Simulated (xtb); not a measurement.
## Energy and gradient calculation of CH5OSSi

- system: CH5OSSi, multiplicity 2, SMILES CO[SiH2][S]
- method: GFN1-xTB (xtb 6.7.1)

The geometry was optimised with GFN2-xTB.

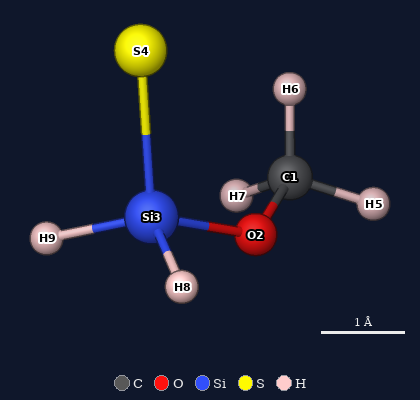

**Figure 1.** The structure as given in the input (ball-and-stick view, seen at a tilt; atoms are numbered from 1 in the order of the input). Bond lengths as drawn: C–H 1.09 Å, C–O 1.40 Å, H–Si 1.45 to 1.46 Å, O–Si 1.61 Å and S–Si 2.14 Å.

The input (struc.xyz)
```
9

C     -0.87552000     0.98441000     0.44505000
O      0.27285000     0.62014000    -0.26430000
Si     0.89234000    -0.82709000    -0.61725000
S      1.05472000    -2.04132000     1.13193000
H     -0.81843000     2.05510000     0.64435000
H     -0.93738000     0.44349000     1.39249000
H     -1.77226000     0.77367000    -0.14223000
H      2.21038000    -0.44771000    -1.07792000
H      0.06180000    -1.60699000    -1.52941000
```

Run on 1 thread of Arm Neoverse V2, 24 GiB of memory available, shared host.

Launched with:
```bash
xtb -u 1 --gfn1 --json --grad -- struc.xyz > out.txt 2> xtb.err
```

The program's output
```
* xtb version 6.7.1
   ID    Z sym.   atoms
    1    6 C      1
    2    8 O      2
    3   14 Si     3
    4   16 S      4
    5    1 H      5-9

           -------------------------------------------------
          |                Calculation Setup                |
           -------------------------------------------------

          program call               : xtb -u 1 --gfn1 --json --grad -- struc.xyz
          coordinate file            : struc.xyz
          omp threads                :                     1

########################################################################
[WARNING] Please study the warnings concerning your input carefully
-1- prog_main_parseArguments: The use of '--gfn1' is discouraged, please use '--gfn 1' next time
########################################################################

           -------------------------------------------------
          |                 G F N 1 - x T B                 |
           -------------------------------------------------

      * Hamiltonian:
        H0-scaling (s, p, d)           1.850000    2.250000    2.000000
        zeta-weighting                 0.000000
      * Dispersion:
        s8                             2.400000
        a1                             0.630000
        a2                             5.000000
        s9                             0.000000
      * Repulsion:
        kExp                           1.500000
        rExp                           1.000000
      * Coulomb:
        alpha                          2.000000
        third order                    atomic
        anisotropic                    false
      * Halogen bond correction:
        rad-scale                      1.300000
        damping                        0.440000

          ...................................................
          :                      SETUP                      :
          :.................................................:
          :  # basis functions                  38          :
          :  # atomic orbitals                  36          :
          :  # shells                           20          :
          :  # electrons                        25          :
          :  # halogen bonds                     0          :
          :  max. iterations                   250          :
          :  Hamiltonian                  GFN1-xTB          :
          :  restarted?                      false          :
          :  GBSA solvation                  false          :
          :  PC potential                    false          :
          :  electronic temp.          300.0000000     K    :
          :  accuracy                    1.0000000          :
          :  -> integral cutoff          0.2500000E+02      :
          :  -> integral neglect         0.1000000E-07      :
          :  -> SCF convergence          0.1000000E-05 Eh   :
          :  -> wf. convergence          0.2000000E-04 e    :
          :  Broyden damping             0.4000000          :
          :  net charge                          0          :
          :  unpaired electrons                  1          :
          ...................................................

 iter      E             dE          RMSdq      gap      omega  full diag
   1    -15.1808736 -0.151809E+02  0.686E+00    6.08       0.0  T
   2    -15.2127635 -0.318898E-01  0.398E+00    7.17       1.0  T
   3    -15.1895168  0.232467E-01  0.199E+00    5.88       1.0  T
   4    -15.2213894 -0.318726E-01  0.394E-01    6.86       1.0  T
   5    -15.2223890 -0.999585E-03  0.686E-02    6.79       1.0  T
   6    -15.2224358 -0.467879E-04  0.204E-02    6.81       1.6  T
   7    -15.2224359 -0.107148E-06  0.329E-03    6.81      10.1  T
   8    -15.2224359 -0.410781E-07  0.970E-04    6.81      34.4  T
   9    -15.2224359 -0.300576E-09  0.216E-04    6.81     154.4  T
  10    -15.2224359 -0.237900E-09  0.163E-04    6.81     205.0  T
  11    -15.2224359 -0.238691E-09  0.187E-05    6.81    1786.4  T

   *** convergence criteria satisfied after 11 iterations ***

         #    Occupation            Energy/Eh            Energy/eV
      -------------------------------------------------------------
         1        2.0000           -0.8373545             -22.7856
       ...           ...                  ...                  ...
         7        2.0000           -0.5480248             -14.9125
         8        2.0000           -0.4884853             -13.2924
         9        2.0000           -0.4831731             -13.1478
        10        2.0000           -0.4571760             -12.4404
        11        2.0000           -0.4348696             -11.8334
        12        1.8171           -0.4156617             -11.3107
        13        1.1829           -0.4128178             -11.2333 (HOMO)
        14                         -0.1626996              -4.4273 (LUMO)
        15                         -0.1472523              -4.0069
        16                         -0.1376976              -3.7469
        17                         -0.0853518              -2.3225
        18                         -0.0769960              -2.0952
       ...                                ...                  ...
        36                          1.3995146              38.0827
      -------------------------------------------------------------
                  HL-Gap            0.2501182 Eh            6.8061 eV
             Fermi-level           -0.3509992 Eh           -9.5512 eV

 SCC (total)                   0 d,  0 h,  0 min,  0.006 sec
 SCC setup                      ...        0 min,  0.000 sec (  0.982%)
 Dispersion                     ...        0 min,  0.000 sec (  0.460%)
 classical contributions        ...        0 min,  0.000 sec (  0.101%)
 integral evaluation            ...        0 min,  0.001 sec ( 22.572%)
 iterations                     ...        0 min,  0.002 sec ( 37.499%)
 molecular gradient             ...        0 min,  0.002 sec ( 36.737%)
 printout                       ...        0 min,  0.000 sec (  1.482%)

         :::::::::::::::::::::::::::::::::::::::::::::::::::::
         ::                     SUMMARY                     ::
         :::::::::::::::::::::::::::::::::::::::::::::::::::::
         :: total energy             -15.118834099433 Eh    ::
         :: gradient norm              0.045850775175 Eh/a0 ::
         :: HOMO-LUMO gap              6.806062026098 eV    ::
         ::.................................................::
         :: SCC energy               -15.222435933035 Eh    ::
         :: -> electrostatic           0.033011959347 Eh    ::
         :: repulsion energy           0.106559879513 Eh    ::
         :: dispersion energy         -0.002958045911 Eh    ::
         :: halogen bond corr.         0.000000000000 Eh    ::
         :: add. restraining           0.000000000000 Eh    ::
         :: total charge               0.000000000371 e     ::
         :::::::::::::::::::::::::::::::::::::::::::::::::::::

           -------------------------------------------------
          |                Property Printout                |
           -------------------------------------------------

    * Orbital Energies and Occupations

         #    Occupation            Energy/Eh            Energy/eV
      -------------------------------------------------------------
         1        2.0000           -0.8373545             -22.7856
         2        2.0000           -0.7830292             -21.3073
         3        2.0000           -0.6727303             -18.3059
         4        2.0000           -0.6124615             -16.6659
         5        2.0000           -0.5906629             -16.0728
         6        2.0000           -0.5839380             -15.8898
         7        2.0000           -0.5480248             -14.9125
         8        2.0000           -0.4884853             -13.2924
         9        2.0000           -0.4831731             -13.1478
        10        2.0000           -0.4571760             -12.4404
        11        2.0000           -0.4348696             -11.8334
        12        1.8171           -0.4156617             -11.3107
        13        1.1829           -0.4128178             -11.2333 (HOMO)
        14                         -0.1626996              -4.4273 (LUMO)
        15                         -0.1472523              -4.0069
        16                         -0.1376976              -3.7469
        17                         -0.0853518              -2.3225
        18                         -0.0769960              -2.0952
        19                         -0.0710568              -1.9336
        20                         -0.0521860              -1.4201
        21                         -0.0475699              -1.2944
        22                         -0.0328792              -0.8947
        23                         -0.0164261              -0.4470
        24                         -0.0133368              -0.3629
       ...                                ...                  ...
        36                          1.3995146              38.0827
      -------------------------------------------------------------
                  HL-Gap            0.2501182 Eh            6.8061 eV
             Fermi-level           -0.3509992 Eh           -9.5512 eV

  Mulliken/CM5 charges         n(s)   n(p)   n(d)
     1      0.18192  0.06624   0.964  2.855  0.000
     2     -0.40133 -0.46948   1.636  4.766  0.000
     3      0.36510  0.16191   1.125  1.635  0.875
     4     -0.13110 -0.10880   1.926  4.213 -0.008
     5      0.02633  0.08668   0.974  0.000  0.000
     6      0.02525  0.08625   0.975  0.000  0.000
     7      0.02431  0.08431   0.976  0.000  0.000
     8     -0.04199  0.05194   1.042  0.000  0.000
     9     -0.04849  0.04096   1.048  0.000  0.000

Wiberg/Mayer (AO) data.
largest (>0.10) Wiberg bond orders for each atom

 ---------------------------------------------------------------------------
     #   Z sym  total        # sym  WBO       # sym  WBO       # sym  WBO
 ---------------------------------------------------------------------------
     1   6      3.906 --     7      0.986     5      0.985     6      0.982
                             2      0.914
     2   8      2.349 --     3      1.356     1      0.914
     3  14      4.599 --     4      1.394     2      1.356     8      0.908
                             9      0.897
     4  16      1.538 --     3      1.394
     5   1      1.016 --     1      0.985
     6   1      1.013 --     1      0.982
     7   1      1.009 --     1      0.986
     8   1      0.983 --     3      0.908
     9   1      0.980 --     3      0.897
 ---------------------------------------------------------------------------

Topologies differ in total number of bonds
Writing topology from bond orders to xtbtopo.mol

 dipole moment from electron density (au)
     X       Y       Z
  -0.7063   0.3672  -0.2442  total (Debye):    2.116

           -------------------------------------------------
          | TOTAL ENERGY              -15.118834099433 Eh   |
          | GRADIENT NORM               0.045850775175 Eh/α |
          | HOMO-LUMO GAP               6.806062026098 eV   |
           -------------------------------------------------

------------------------------------------------------------------------
------------------------------------------------------------------------
 total:
 *  cpu-time:     0 d,  0 h,  0 min,  0.011 sec
 * ratio c/w:     1.000 speedup
 SCF:
 *  cpu-time:     0 d,  0 h,  0 min,  0.006 sec
 * ratio c/w:     1.000 speedup
```

Standard error
```
normal termination of xtb
```

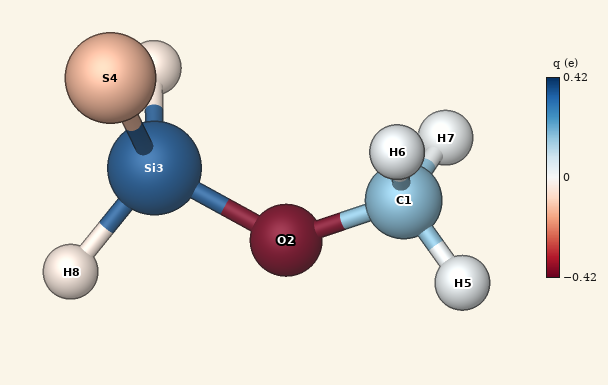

**Figure 2.** Mulliken charges, as the colour of each atom (ball-and-stick view, seen at a tilt; atoms are numbered from 1 in the order of the input). By element: C +0.18, O −0.40, Si +0.37, S −0.13 and H −0.05 to +0.03 e.

Summary

| quantity | value |
| --- | --- |
| outcome | converged |
| electrons treated | 25 |
| total energy | −15.118834 hartree |
| dispersion energy | −0.002958 hartree |
| basis functions | 38 |
| largest force | 1.698 eV/Å |
| dipole moment | 2.12 D |
| peak memory | 0.076 GiB |
